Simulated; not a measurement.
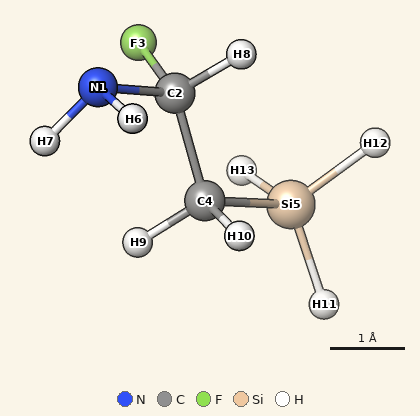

The input geometry (ball-and-stick view, seen at a tilt; atoms are numbered from 1 in the order of the input).

Molecular dynamics, with input and output: C2H8FNSi (part 1 of 5)

System: C2H8FNSi.
Method: UKS PBE0-D4/STO-3G.

It belongs to a series of runs on one base structure; here: dynamics from the start. Figures and captions count atoms from 1; the log counts them from 0 in places.

The input:
```yaml
crystal:
  periodic: [false, false, false]
  atoms:
    - { symbol: "N", position_ang: [0.841345, 0.802931, 2.006613] }
    - { symbol: C, position_ang: [0.387985, -0.198308, 0.963154] }
    - { symbol: F, position_ang: [1.48466, -1.001058, 0.635657] }
    - { symbol: C, position_ang: [-0.21531, 0.442838, -0.336427] }
    - { symbol: Si, position_ang: [-0.607298, -0.825498, -1.664122] }
    - { symbol: H, position_ang: [-0.04471, 1.297081, 2.299879] }
    - { symbol: H, position_ang: [1.351762, 1.554272, 1.46566] }
    - { symbol: H, position_ang: [-0.401851, -0.817696, 1.459671] }
    - { symbol: H, position_ang: [0.497693, 1.182898, -0.724174] }
    - { symbol: H, position_ang: [-1.126348, 0.987261, -0.056506] }
    - { symbol: H, position_ang: [-1.300444, -0.181296, -2.754301] }
    - { symbol: H, position_ang: [-1.453691, -1.856806, -1.113846] }
    - { symbol: H, position_ang: [0.606508, -1.421518, -2.166257] }
magnetization:
  spin_polarized: true
basis:
  gaussian: { orbitals: STO-3G }
hamiltonian:
  xc: pbe0
  dispersion: d4
md:
  timestep: 0.5
  n_steps: 209
  ensemble: nvt_langevin
  temperature: 3000.0
  initial_velocities: maxwell_boltzmann
  seed: 248807
  friction: 0.05
  masses: [{ species: H, mass: 10.0 }]
```

Command:
```bash
dft run input.yaml --threads 1 --pin off --max-ram 2048MiB --backend cpu --events-out ev --progress --plain --runs-dir out
```

Log:
```
Engine: dft, aarch64-unknown-linux-gnu
Functional definition: PBE0
  parameter a = 0.25
  parameter kappa = 0.804
  parameter beta = 0.06672455060314922
  exchange = (1 - a)*pbe_x(kappa = kappa, mu = beta*pi^2/3) + a*exact_x
  correlation = pbe_c(beta = beta)
545 factors; integrals over basis functions are off by at most 1.2e-5 eV
mean field evaluation 1: about -14101.4125 eV, gradient 1.7e1 eV
mean field evaluation 2: about -14101.7400 eV, gradient 1.6e1 eV
mean field evaluation 4: about -14103.2218 eV, gradient 3.0e-1 eV
mean field evaluation 8: about -14103.1895 eV, gradient 3.7e-3 eV
mean field -14103.18948055 eV, -518.2826539249 hartree, gradient 1.7e-5 eV, S^2 0.000000; 0 other end points of the search recorded, 0 dependent functions left out
the calculation of the forces begins
reference -14103.18949811 eV, -518.2826545703 hartree; 25, 25 occupied and 12, 12 virtual orbitals, 545 factors
md step     0: t =     0.00 fs  T =  2769.2 K  F+E_penalty+E_count = -14103.39385627 eV  E_kin = 4.653360 eV  (23 SCF iters)
these checks for a lower state are left out or cut short: starts, cluster_reference, orbital_swaps, neighbouring_geometries, increment
545 factors; integrals over basis functions are off by at most 1.2e-5 eV
mean field evaluation 16: about -14103.1606 eV, gradient 1.4e-1 eV
mean field -14103.16077166 eV, -518.2815988930 hartree, gradient 1.4e-5 eV, S^2 0.000000; 0 other end points of the search recorded, 0 dependent functions left out
the calculation of the forces begins
reference -14103.16078922 eV, -518.2815995383 hartree; 25, 25 occupied and 12, 12 virtual orbitals, 545 factors
md step     1: t =     0.50 fs  T =  2338.9 K  F+E_penalty+E_count = -14103.36529534 eV  E_kin = 3.930221 eV  (26 SCF iters)
[... from here on the SCF iterations and repeated set-up lines of each step are left out, up to the last step ...]
md step     2: t =     1.00 fs  T =  2357.3 K  F+E_penalty+E_count = -14103.28507116 eV  E_kin = 3.961087 eV  (26 SCF iters)
md step     3: t =     1.50 fs  T =  2232.0 K  F+E_penalty+E_count = -14103.15399886 eV  E_kin = 3.750617 eV  (26 SCF iters)
md step     4: t =     2.00 fs  T =  2222.8 K  F+E_penalty+E_count = -14102.98030327 eV  E_kin = 3.735086 eV  (26 SCF iters)
md step     5: t =     2.50 fs  T =  2364.7 K  F+E_penalty+E_count = -14102.77538472 eV  E_kin = 3.973550 eV  (26 SCF iters)
md step     6: t =     3.00 fs  T =  2292.4 K  F+E_penalty+E_count = -14102.54656063 eV  E_kin = 3.852055 eV  (26 SCF iters)
md step     7: t =     3.50 fs  T =  2261.7 K  F+E_penalty+E_count = -14102.30211539 eV  E_kin = 3.800476 eV  (26 SCF iters)
md step     8: t =     4.00 fs  T =  2081.5 K  F+E_penalty+E_count = -14102.05713679 eV  E_kin = 3.497765 eV  (26 SCF iters)
md step     9: t =     4.50 fs  T =  2108.8 K  F+E_penalty+E_count = -14101.82700085 eV  E_kin = 3.543645 eV  (26 SCF iters)
md step    10: t =     5.00 fs  T =  1999.9 K  F+E_penalty+E_count = -14101.61318622 eV  E_kin = 3.360636 eV  (26 SCF iters)
md step    11: t =     5.50 fs  T =  1873.5 K  F+E_penalty+E_count = -14101.42236449 eV  E_kin = 3.148210 eV  (26 SCF iters)
md step    12: t =     6.00 fs  T =  2068.1 K  F+E_penalty+E_count = -14101.24384856 eV  E_kin = 3.475232 eV  (26 SCF iters)
md step    13: t =     6.50 fs  T =  1996.3 K  F+E_penalty+E_count = -14101.05359381 eV  E_kin = 3.354539 eV  (26 SCF iters)
md step    14: t =     7.00 fs  T =  1699.2 K  F+E_penalty+E_count = -14100.88355215 eV  E_kin = 2.855288 eV  (26 SCF iters)
md step    15: t =     7.50 fs  T =  1627.3 K  F+E_penalty+E_count = -14100.75866532 eV  E_kin = 2.734461 eV  (27 SCF iters)
md step    16: t =     8.00 fs  T =  1427.6 K  F+E_penalty+E_count = -14100.67928937 eV  E_kin = 2.398859 eV  (26 SCF iters)
md step    17: t =     8.50 fs  T =  1825.2 K  F+E_penalty+E_count = -14100.65540391 eV  E_kin = 3.067031 eV  (25 SCF iters)
md step    18: t =     9.00 fs  T =  1717.8 K  F+E_penalty+E_count = -14100.65875194 eV  E_kin = 2.886494 eV  (26 SCF iters)
md step    19: t =     9.50 fs  T =  1743.7 K  F+E_penalty+E_count = -14100.68029577 eV  E_kin = 2.930120 eV  (26 SCF iters)
md step    20: t =    10.00 fs  T =  1867.6 K  F+E_penalty+E_count = -14100.71634763 eV  E_kin = 3.138267 eV  (26 SCF iters)
md step    21: t =    10.50 fs  T =  1991.2 K  F+E_penalty+E_count = -14100.74920830 eV  E_kin = 3.345916 eV  (26 SCF iters)
md step    22: t =    11.00 fs  T =  2113.5 K  F+E_penalty+E_count = -14100.80531393 eV  E_kin = 3.551491 eV  (26 SCF iters)
md step    23: t =    11.50 fs  T =  2167.5 K  F+E_penalty+E_count = -14100.89500195 eV  E_kin = 3.642202 eV  (26 SCF iters)
md step    24: t =    12.00 fs  T =  2351.1 K  F+E_penalty+E_count = -14101.01015379 eV  E_kin = 3.950721 eV  (26 SCF iters)
md step    25: t =    12.50 fs  T =  2470.8 K  F+E_penalty+E_count = -14101.12844875 eV  E_kin = 4.151922 eV  (26 SCF iters)
md step    26: t =    13.00 fs  T =  2323.3 K  F+E_penalty+E_count = -14101.22561441 eV  E_kin = 3.904084 eV  (26 SCF iters)
md step    27: t =    13.50 fs  T =  2443.1 K  F+E_penalty+E_count = -14101.30516647 eV  E_kin = 4.105327 eV  (25 SCF iters)
md step    28: t =    14.00 fs  T =  2537.4 K  F+E_penalty+E_count = -14101.35310449 eV  E_kin = 4.263789 eV  (26 SCF iters)
md step    29: t =    14.50 fs  T =  2606.4 K  F+E_penalty+E_count = -14101.34274666 eV  E_kin = 4.379797 eV  (26 SCF iters)
md step    30: t =    15.00 fs  T =  2407.8 K  F+E_penalty+E_count = -14101.28698646 eV  E_kin = 4.046054 eV  (27 SCF iters)
md step    31: t =    15.50 fs  T =  2464.5 K  F+E_penalty+E_count = -14101.22296430 eV  E_kin = 4.141308 eV  (26 SCF iters)
md step    32: t =    16.00 fs  T =  2286.0 K  F+E_penalty+E_count = -14101.16234826 eV  E_kin = 3.841391 eV  (26 SCF iters)
md step    33: t =    16.50 fs  T =  2428.6 K  F+E_penalty+E_count = -14101.09115954 eV  E_kin = 4.081045 eV  (26 SCF iters, 3 dispersion substeps)
md step    34: t =    17.00 fs  T =  2575.9 K  F+E_penalty+E_count = -14101.00629552 eV  E_kin = 4.328525 eV  (26 SCF iters, 3 dispersion substeps)
md step    35: t =    17.50 fs  T =  2277.2 K  F+E_penalty+E_count = -14100.94337474 eV  E_kin = 3.826563 eV  (27 SCF iters, 3 dispersion substeps)
md step    36: t =    18.00 fs  T =  2043.6 K  F+E_penalty+E_count = -14100.90829638 eV  E_kin = 3.434084 eV  (26 SCF iters, 3 dispersion substeps)
md step    37: t =    18.50 fs  T =  2247.9 K  F+E_penalty+E_count = -14100.89770327 eV  E_kin = 3.777378 eV  (25 SCF iters, 3 dispersion substeps)
md step    38: t =    19.00 fs  T =  1749.1 K  F+E_penalty+E_count = -14100.90944860 eV  E_kin = 2.939205 eV  (26 SCF iters, 3 dispersion substeps)
md step    39: t =    19.50 fs  T =  1845.7 K  F+E_penalty+E_count = -14100.93415166 eV  E_kin = 3.101535 eV  (27 SCF iters, 3 dispersion substeps)
md step    40: t =    20.00 fs  T =  1986.4 K  F+E_penalty+E_count = -14100.97766165 eV  E_kin = 3.337858 eV  (26 SCF iters, 3 dispersion substeps)
md step    41: t =    20.50 fs  T =  2145.9 K  F+E_penalty+E_count = -14101.04666580 eV  E_kin = 3.605922 eV  (26 SCF iters, 3 dispersion substeps)
md step    42: t =    21.00 fs  T =  2038.6 K  F+E_penalty+E_count = -14101.13516608 eV  E_kin = 3.425570 eV  (26 SCF iters, 3 dispersion substeps)
md step    43: t =    21.50 fs  T =  2159.1 K  F+E_penalty+E_count = -14101.24200579 eV  E_kin = 3.628127 eV  (26 SCF iters, 3 dispersion substeps)
md step    44: t =    22.00 fs  T =  2517.9 K  F+E_penalty+E_count = -14101.34522314 eV  E_kin = 4.230962 eV  (26 SCF iters, 3 dispersion substeps)
md step    45: t =    22.50 fs  T =  2409.4 K  F+E_penalty+E_count = -14101.42282095 eV  E_kin = 4.048713 eV  (26 SCF iters, 3 dispersion substeps)
md step    46: t =    23.00 fs  T =  2502.7 K  F+E_penalty+E_count = -14101.48883285 eV  E_kin = 4.205546 eV  (26 SCF iters, 3 dispersion substeps)
md step    47: t =    23.50 fs  T =  2646.5 K  F+E_penalty+E_count = -14101.56107519 eV  E_kin = 4.447069 eV  (26 SCF iters, 3 dispersion substeps)
md step    48: t =    24.00 fs  T =  2617.0 K  F+E_penalty+E_count = -14101.64126057 eV  E_kin = 4.397605 eV  (26 SCF iters, 3 dispersion substeps)
md step    49: t =    24.50 fs  T =  2786.3 K  F+E_penalty+E_count = -14101.71849920 eV  E_kin = 4.682061 eV  (26 SCF iters, 3 dispersion substeps)
md step    50: t =    25.00 fs  T =  2763.8 K  F+E_penalty+E_count = -14101.77837439 eV  E_kin = 4.644206 eV  (26 SCF iters, 3 dispersion substeps)
md step    51: t =    25.50 fs  T =  2697.6 K  F+E_penalty+E_count = -14101.80411240 eV  E_kin = 4.533032 eV  (26 SCF iters, 3 dispersion substeps)
md step    52: t =    26.00 fs  T =  3130.3 K  F+E_penalty+E_count = -14101.78833042 eV  E_kin = 5.260042 eV  (26 SCF iters, 3 dispersion substeps)
md step    53: t =    26.50 fs  T =  2880.3 K  F+E_penalty+E_count = -14101.73805234 eV  E_kin = 4.839977 eV  (26 SCF iters, 3 dispersion substeps)
md step    54: t =    27.00 fs  T =  2412.2 K  F+E_penalty+E_count = -14101.66770043 eV  E_kin = 4.053467 eV  (26 SCF iters, 3 dispersion substeps)
md step    55: t =    27.50 fs  T =  2231.3 K  F+E_penalty+E_count = -14101.58014601 eV  E_kin = 3.749447 eV  (27 SCF iters, 3 dispersion substeps)
md step    56: t =    28.00 fs  T =  2362.0 K  F+E_penalty+E_count = -14101.46914830 eV  E_kin = 3.969017 eV  (27 SCF iters, 3 dispersion substeps)
md step    57: t =    28.50 fs  T =  2470.4 K  F+E_penalty+E_count = -14101.34607231 eV  E_kin = 4.151164 eV  (26 SCF iters, 3 dispersion substeps)
md step    58: t =    29.00 fs  T =  2364.6 K  F+E_penalty+E_count = -14101.24298333 eV  E_kin = 3.973459 eV  (27 SCF iters, 3 dispersion substeps)
md step    59: t =    29.50 fs  T =  2664.8 K  F+E_penalty+E_count = -14101.15471312 eV  E_kin = 4.477820 eV  (26 SCF iters, 3 dispersion substeps)
md step    60: t =    30.00 fs  T =  2208.6 K  F+E_penalty+E_count = -14101.07888584 eV  E_kin = 3.711234 eV  (27 SCF iters, 3 dispersion substeps)
md step    61: t =    30.50 fs  T =  2546.9 K  F+E_penalty+E_count = -14101.01512043 eV  E_kin = 4.279784 eV  (26 SCF iters, 3 dispersion substeps)
md step    62: t =    31.00 fs  T =  2225.5 K  F+E_penalty+E_count = -14100.94218985 eV  E_kin = 3.739691 eV  (27 SCF iters, 3 dispersion substeps)
md step    63: t =    31.50 fs  T =  2088.1 K  F+E_penalty+E_count = -14100.85203601 eV  E_kin = 3.508863 eV  (27 SCF iters, 3 dispersion substeps)
md step    64: t =    32.00 fs  T =  1798.4 K  F+E_penalty+E_count = -14100.75389744 eV  E_kin = 3.021967 eV  (27 SCF iters, 3 dispersion substeps)
md step    65: t =    32.50 fs  T =  1784.2 K  F+E_penalty+E_count = -14100.66129393 eV  E_kin = 2.998128 eV  (28 SCF iters, 3 dispersion substeps)
md step    66: t =    33.00 fs  T =  1765.8 K  F+E_penalty+E_count = -14100.58832571 eV  E_kin = 2.967146 eV  (28 SCF iters, 3 dispersion substeps)
md step    67: t =    33.50 fs  T =  1825.6 K  F+E_penalty+E_count = -14100.53928444 eV  E_kin = 3.067748 eV  (28 SCF iters, 3 dispersion substeps)
md step    68: t =    34.00 fs  T =  1732.9 K  F+E_penalty+E_count = -14100.50922828 eV  E_kin = 2.911926 eV  (28 SCF iters, 3 dispersion substeps)
md step    69: t =    34.50 fs  T =  1609.8 K  F+E_penalty+E_count = -14100.51695234 eV  E_kin = 2.705153 eV  (27 SCF iters, 3 dispersion substeps)
md step    70: t =    35.00 fs  T =  1602.5 K  F+E_penalty+E_count = -14100.55102670 eV  E_kin = 2.692748 eV  (27 SCF iters, 3 dispersion substeps)
md step    71: t =    35.50 fs  T =  1819.5 K  F+E_penalty+E_count = -14100.59190711 eV  E_kin = 3.057428 eV  (27 SCF iters, 3 dispersion substeps)
md step    72: t =    36.00 fs  T =  2134.3 K  F+E_penalty+E_count = -14100.62969868 eV  E_kin = 3.586480 eV  (27 SCF iters, 3 dispersion substeps)
md step    73: t =    36.50 fs  T =  2062.9 K  F+E_penalty+E_count = -14100.65552430 eV  E_kin = 3.466496 eV  (27 SCF iters, 3 dispersion substeps)
md step    74: t =    37.00 fs  T =  2142.7 K  F+E_penalty+E_count = -14100.67975869 eV  E_kin = 3.600575 eV  (27 SCF iters, 3 dispersion substeps)
md step    75: t =    37.50 fs  T =  2119.0 K  F+E_penalty+E_count = -14100.71656468 eV  E_kin = 3.560765 eV  (27 SCF iters, 3 dispersion substeps)
md step    76: t =    38.00 fs  T =  2474.3 K  F+E_penalty+E_count = -14100.77699934 eV  E_kin = 4.157756 eV  (27 SCF iters, 3 dispersion substeps)
md step    77: t =    38.50 fs  T =  2420.7 K  F+E_penalty+E_count = -14100.84105275 eV  E_kin = 4.067667 eV  (27 SCF iters, 3 dispersion substeps)
md step    78: t =    39.00 fs  T =  2328.5 K  F+E_penalty+E_count = -14100.89113223 eV  E_kin = 3.912837 eV  (27 SCF iters, 3 dispersion substeps)
md step    79: t =    39.50 fs  T =  2332.3 K  F+E_penalty+E_count = -14100.91832111 eV  E_kin = 3.919077 eV  (28 SCF iters, 3 dispersion substeps)
md step    80: t =    40.00 fs  T =  2430.6 K  F+E_penalty+E_count = -14100.92305974 eV  E_kin = 4.084286 eV  (27 SCF iters, 3 dispersion substeps)
md step    81: t =    40.50 fs  T =  2278.3 K  F+E_penalty+E_count = -14100.91396538 eV  E_kin = 3.828450 eV  (28 SCF iters, 3 dispersion substeps)
md step    82: t =    41.00 fs  T =  2320.5 K  F+E_penalty+E_count = -14100.89491547 eV  E_kin = 3.899257 eV  (28 SCF iters, 3 dispersion substeps)
md step    83: t =    41.50 fs  T =  2524.7 K  F+E_penalty+E_count = -14100.86077006 eV  E_kin = 4.242409 eV  (28 SCF iters, 3 dispersion substeps)
md step    84: t =    42.00 fs  T =  2309.3 K  F+E_penalty+E_count = -14100.82815053 eV  E_kin = 3.880573 eV  (28 SCF iters, 3 dispersion substeps)
md step    85: t =    42.50 fs  T =  2530.5 K  F+E_penalty+E_count = -14100.79455831 eV  E_kin = 4.252227 eV  (28 SCF iters, 3 dispersion substeps)
md step    86: t =    43.00 fs  T =  2354.2 K  F+E_penalty+E_count = -14100.74387030 eV  E_kin = 3.955927 eV  (28 SCF iters, 3 dispersion substeps)
md step    87: t =    43.50 fs  T =  2749.0 K  F+E_penalty+E_count = -14100.68183243 eV  E_kin = 4.619354 eV  (29 SCF iters, 3 dispersion substeps)
md step    88: t =    44.00 fs  T =  2952.5 K  F+E_penalty+E_count = -14100.60571161 eV  E_kin = 4.961333 eV  (28 SCF iters, 3 dispersion substeps)
md step    89: t =    44.50 fs  T =  2555.5 K  F+E_penalty+E_count = -14100.52766229 eV  E_kin = 4.294206 eV  (28 SCF iters, 3 dispersion substeps)
md step    90: t =    45.00 fs  T =  2795.5 K  F+E_penalty+E_count = -14100.44441357 eV  E_kin = 4.697553 eV  (27 SCF iters, 3 dispersion substeps)
md step    91: t =    45.50 fs  T =  2692.3 K  F+E_penalty+E_count = -14100.33638961 eV  E_kin = 4.524118 eV  (29 SCF iters, 3 dispersion substeps)
md step    92: t =    46.00 fs  T =  2677.7 K  F+E_penalty+E_count = -14100.22405705 eV  E_kin = 4.499627 eV  (28 SCF iters, 3 dispersion substeps)
md step    93: t =    46.50 fs  T =  2612.3 K  F+E_penalty+E_count = -14100.12360173 eV  E_kin = 4.389718 eV  (29 SCF iters, 3 dispersion substeps)
md step    94: t =    47.00 fs  T =  2572.1 K  F+E_penalty+E_count = -14100.04403190 eV  E_kin = 4.322076 eV  (29 SCF iters, 3 dispersion substeps)
md step    95: t =    47.50 fs  T =  2671.4 K  F+E_penalty+E_count = -14099.98804815 eV  E_kin = 4.489010 eV  (29 SCF iters, 3 dispersion substeps)
md step    96: t =    48.00 fs  T =  2671.7 K  F+E_penalty+E_count = -14099.93764645 eV  E_kin = 4.489449 eV  (29 SCF iters, 3 dispersion substeps)
md step    97: t =    48.50 fs  T =  2914.5 K  F+E_penalty+E_count = -14099.90673465 eV  E_kin = 4.897459 eV  (27 SCF iters)
md step    98: t =    49.00 fs  T =  2821.8 K  F+E_penalty+E_count = -14099.89100077 eV  E_kin = 4.741617 eV  (28 SCF iters)
md step    99: t =    49.50 fs  T =  2856.4 K  F+E_penalty+E_count = -14099.88165440 eV  E_kin = 4.799762 eV  (29 SCF iters)
md step   100: t =    50.00 fs  T =  2693.2 K  F+E_penalty+E_count = -14099.88289457 eV  E_kin = 4.525523 eV  (29 SCF iters)
md step   101: t =    50.50 fs  T =  2563.7 K  F+E_penalty+E_count = -14099.89779285 eV  E_kin = 4.307934 eV  (30 SCF iters)
md step   102: t =    51.00 fs  T =  3221.1 K  F+E_penalty+E_count = -14099.91294268 eV  E_kin = 5.412628 eV  (31 SCF iters)
md step   103: t =    51.50 fs  T =  3028.0 K  F+E_penalty+E_count = -14099.89401108 eV  E_kin = 5.088162 eV  (31 SCF iters, 3 dispersion substeps)
md step   104: t =    52.00 fs  T =  2927.2 K  F+E_penalty+E_count = -14099.84353018 eV  E_kin = 4.918841 eV  (30 SCF iters, 3 dispersion substeps)
md step   105: t =    52.50 fs  T =  2914.1 K  F+E_penalty+E_count = -14099.77527476 eV  E_kin = 4.896836 eV  (31 SCF iters, 3 dispersion substeps)
md step   106: t =    53.00 fs  T =  2439.2 K  F+E_penalty+E_count = -14099.68953356 eV  E_kin = 4.098745 eV  (31 SCF iters, 3 dispersion substeps)
md step   107: t =    53.50 fs  T =  2330.2 K  F+E_penalty+E_count = -14099.60615365 eV  E_kin = 3.915617 eV  (31 SCF iters, 3 dispersion substeps)
md step   108: t =    54.00 fs  T =  2160.7 K  F+E_penalty+E_count = -14099.53027654 eV  E_kin = 3.630874 eV  (31 SCF iters, 3 dispersion substeps)
md step   109: t =    54.50 fs  T =  2138.3 K  F+E_penalty+E_count = -14099.47087776 eV  E_kin = 3.593079 eV  (31 SCF iters, 3 dispersion substeps)
md step   110: t =    55.00 fs  T =  2118.0 K  F+E_penalty+E_count = -14099.43285974 eV  E_kin = 3.558962 eV  (32 SCF iters, 3 dispersion substeps)
md step   111: t =    55.50 fs  T =  2225.3 K  F+E_penalty+E_count = -14099.40389098 eV  E_kin = 3.739373 eV  (31 SCF iters, 3 dispersion substeps)
md step   112: t =    56.00 fs  T =  2488.9 K  F+E_penalty+E_count = -14099.37497622 eV  E_kin = 4.182349 eV  (31 SCF iters, 3 dispersion substeps)
md step   113: t =    56.50 fs  T =  2512.8 K  F+E_penalty+E_count = -14099.36273797 eV  E_kin = 4.222412 eV  (32 SCF iters, 3 dispersion substeps)
md step   114: t =    57.00 fs  T =  2516.2 K  F+E_penalty+E_count = -14099.38543841 eV  E_kin = 4.228170 eV  (31 SCF iters, 3 dispersion substeps)
md step   115: t =    57.50 fs  T =  2388.5 K  F+E_penalty+E_count = -14099.45117880 eV  E_kin = 4.013640 eV  (27 SCF iters, 3 dispersion substeps)
md step   116: t =    58.00 fs  T =  2349.3 K  F+E_penalty+E_count = -14099.57566120 eV  E_kin = 3.947761 eV  (31 SCF iters, 3 dispersion substeps)
md step   117: t =    58.50 fs  T =  2455.3 K  F+E_penalty+E_count = -14099.75142402 eV  E_kin = 4.125849 eV  (30 SCF iters, 3 dispersion substeps)
md step   118: t =    59.00 fs  T =  2676.9 K  F+E_penalty+E_count = -14099.94000276 eV  E_kin = 4.498281 eV  (31 SCF iters, 3 dispersion substeps)
md step   119: t =    59.50 fs  T =  2807.5 K  F+E_penalty+E_count = -14100.14181240 eV  E_kin = 4.717669 eV  (31 SCF iters, 3 dispersion substeps)
md step   120: t =    60.00 fs  T =  2797.8 K  F+E_penalty+E_count = -14100.35632199 eV  E_kin = 4.701422 eV  (31 SCF iters, 3 dispersion substeps)
md step   121: t =    60.50 fs  T =  2938.4 K  F+E_penalty+E_count = -14100.55379903 eV  E_kin = 4.937702 eV  (30 SCF iters, 3 dispersion substeps)
md step   122: t =    61.00 fs  T =  3036.8 K  F+E_penalty+E_count = -14100.73524210 eV  E_kin = 5.102913 eV  (30 SCF iters, 3 dispersion substeps)
```

Time and hardware: the PBE0-D4/STO-3G dynamics run behind this (13 atoms in its input) took 13 min on one thread of Arm Neoverse V1. The host was shared, and the program was a development build.
